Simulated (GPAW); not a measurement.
# Deformation density of CdS

CdS (space group P6₃mc, No. 186), with a = 4.193 Å and c = 6.806 Å. Plotted is the density by PBE in GPAW (a 450 eV cutoff and 5 × 5 × 3 k-points) minus the superposed densities of free spherical atoms, in a plane that holds the shortest Cd–S distance. The cell and the atoms were relaxed with PBE first. Red marks more electrons than in the free atoms, blue fewer; grey discs hide the 0.65 Å about each nucleus in or near the plane.

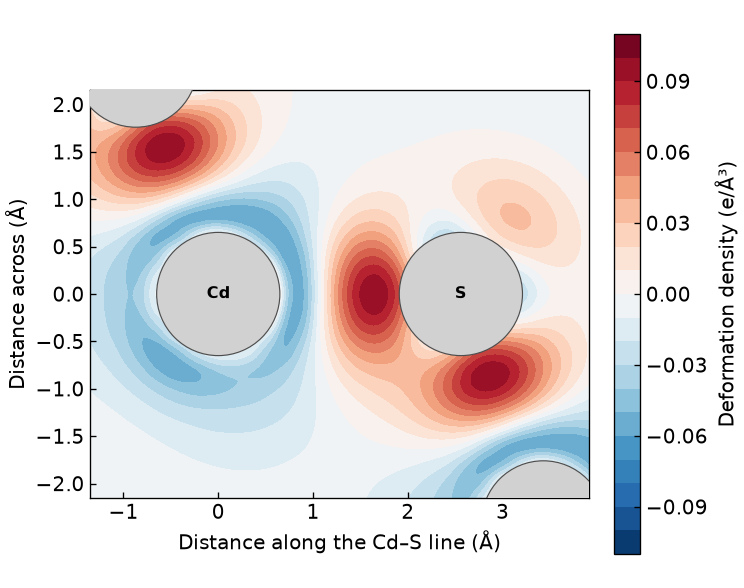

## Read from the plot

1. Does electron density gather or thin out halfway between Cd and S?
2. How far apart are Cd and S?
3. What would the map show for atoms that didn't interact?

## Answers

1. It gathers: the map stands at 0.057 e/Å³ there.
2. 2.56 Å, read along the horizontal axis.
3. Zero everywhere, since the free atoms' density is taken off.

Summed over the region nearest to each atom, the charges are S −0.37 e and Cd +0.37 e (positive: electrons lost). In the whole cell, more than half an ångström from the nuclei, the deformation density runs from −0.075 to 0.108 e/Å³.

Unless a measurement is named, the values are calculated.

Cost of the run (GPAW, SCF and density, PBE, CdS, 4 atoms, k-mesh 5×5×3, cutoff 450 eV): 7.1 s of wall time on 4 MPI ranks of Arm Neoverse V1, shared host.
